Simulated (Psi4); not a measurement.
# ClFGaH (SMILES [F][GaH][Cl]) at HF/cc-pVDZ (Cholesky decomposition, cholesky tolerance 1e-05, sweep point 7)

Aim: the electronic atomisation energy of ClFGaH at HF/cc-pVDZ (Cholesky decomposition, cholesky tolerance 1e-05, sweep point 7), from 5 runs. 

The results are computed with Psi4 1.11.

## (1) The structure to begin with

ClFGaH has 4 atoms, charge 0, and is taken as a singlet. SMILES: `[F][GaH][Cl]`. The shape is that of a PBE0-D4/def2-TZVP optimisation.

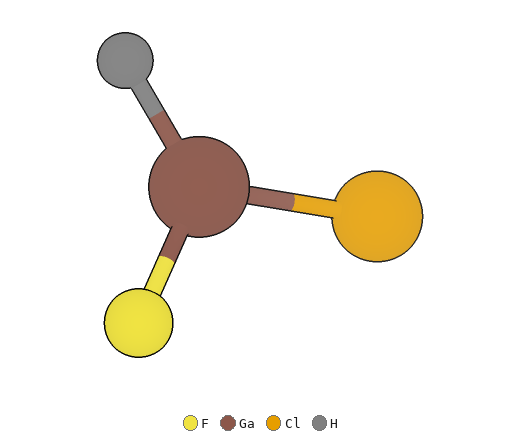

The structure, seen from a chosen angle (fluorine yellow, gallium brown, chlorine amber, hydrogen grey).

## (2) The energy at HF/cc-pVDZ (Cholesky decomposition, cholesky tolerance 1e-05, sweep point 7) (run 1)

input.in

```
memory 1600 mb

molecule {
  0 1
  F     -1.686800     0.040400     0.266300
  Ga     0.024200     0.133600    -0.059000
  Cl     1.066200    -1.658900     0.391700
  H      0.652000     1.424600    -0.619400
  units angstrom
  symmetry c1
}

set basis cc-pVDZ
set puream true
set scf_type cd
set cholesky_tolerance 1e-05

e, wfn = energy("scf", return_wfn=True)
print_variables()
```

The run is started by

```bash
$ psi4 -i input.in -o input.out -n 1
```

input.out:

```text
Psi4 1.11 release

   => Loading Basis Set <=

    Name: CC-PVDZ
    Role: ORBITAL
    Keyword: BASIS

         ---------------------------------------------------------
                                   SCF
                              RHF Reference
                        1 Threads,   1525 MiB Core
         ---------------------------------------------------------

  ==> Geometry <==

    Molecular point group: c1
    Full point group: C1

    Geometry (in Angstrom), charge = 0, multiplicity = 1:

[... 75 lines left out ...]
   @RHF iter SAD: -2477.99490567177236   -2.47799e+03   0.00000e+00
[... 3 lines left out ...]
   @RHF iter   4: -2482.84121776188113   -1.17880e-03   2.07266e-04 ADIIS/DIIS
[... 3 lines left out ...]
   @RHF iter   8: -2482.84134233871009   -1.17925e-07   8.69974e-07 DIIS
[... 33 lines left out ...]
    Nuclear Repulsion Energy =            256.1526215113896114
[... 17 lines left out ...]
 Dipole X            :         -0.9388321            1.5237224            0.5848903
[... 23 lines left out ...]
  "SCF TOTAL ENERGY"         =>   -2482.841342338710
[... 2 lines left out ...]
  Array Variable Map:
  ----------------------------------------------------------------------------
  "CURRENT DIPOLE"           =>       0.584890296488 ... -0.340539685010 1 by 3
  "SCF DIPOLE"               =>       0.584890296488 ... -0.340539685010 1 by 3
  "SCF TOTAL ENERGIES"       =>   -2477.994905671772 ... -2482.841342338710 1 by 9

    Psi4 run time: 0:00:48.08
```

Wall time 50 s (1 thread of AMD EPYC 7R43 (Zen 3), shared host); peak memory 0.44 GiB.

## (3) The Cl atom, same level (run 2)

calc.in

```
memory 1.6 GB

molecule geom {
  0 2
  Cl     0.000000     0.000000     0.000000
  symmetry c1
}

set {
  reference          uhf
  puream             true
  scf_type           cd
  cholesky_tolerance 1e-05
  maxiter            150
}

e_tot, wfn = energy('scf/cc-pVDZ', return_wfn=True)
```

Run the same way, it converges to -459.47114 Eh (log not shown).

Runs 3 to 4 aren't shown in full; the table further down has their settings and results.

## (4) The H atom, same level (run 5)

h.in

```
memory 1600 MB

molecule {
  0 2
  H      0.000000     0.000000     0.000000
  units angstrom
  symmetry c1
}

set basis cc-pVDZ
set reference uhf
set puream true
set scf_type cd
set cholesky_tolerance 1e-05
set maxiter 150

energy("hf")
```

Run the same way, it converges to -0.49928 Eh (log not shown).

## (5) All runs side by side

| run | level | SCF iteration cap | partner | energy (Eh) | dipole moment (D) | HOMO energy (eV) | LUMO energy (eV) | wall time |
| --- | --- | --- | --- | --- | --- | --- | --- | --- |
| 1 | HF/cc-pVDZ (Cholesky decomposition, cholesky tolerance 1e-05, sweep point 7) | – | base | -2482.841342 | 2.45 | -12.69 | 1.29 | 50 s |
| 2 | UHF/cc-pVDZ (Cholesky decomposition, cholesky tolerance 1e-05, sweep point 7) | 150 | atoms | -459.471142 | 0.00 | -12.93 | -0.90 | 4.8 s |
| 3 | UHF/cc-pVDZ (Cholesky decomposition, cholesky tolerance 1e-05, sweep point 7) | 150 | atoms | -99.375270 | 0.00 | -18.13 | 2.39 | 3.6 s |
| 4 | UHF/cc-pVDZ (Cholesky decomposition, cholesky tolerance 1e-05, sweep point 7) | 150 | atoms | -1923.192165 | 0.00 | -5.81 | 0.79 | 15 s |
| 5 | UHF/cc-pVDZ (Cholesky decomposition, cholesky tolerance 1e-05, sweep point 7) | 150 | atoms | -0.499278 | 0.00 | -13.59 | – | 1.9 s |

## (6) Outcome

At HF/cc-pVDZ (Cholesky decomposition, cholesky tolerance 1e-05, sweep point 7):

| quantity | value |
| --- | --- |
| H atom: total energy | -0.49928 Eh |
| H atom: dipole moment | 0.00 D |
| H atom: HOMO energy (highest over α and β) | -13.59 eV |
| H atom: ⟨S²⟩ | 0.750 |
| electronic atomisation energy | 8.258 eV |

Taking the molecule apart into free atoms costs 8.26 eV (190 kcal/mol), before zero-point energy and without spin-orbit coupling. Hartree–Fock lacks the correlation of the bonding pairs, which as a rule makes this value much too low; in minimal bases other errors can mask that. All runs together took 75 s, the longest 50 s.
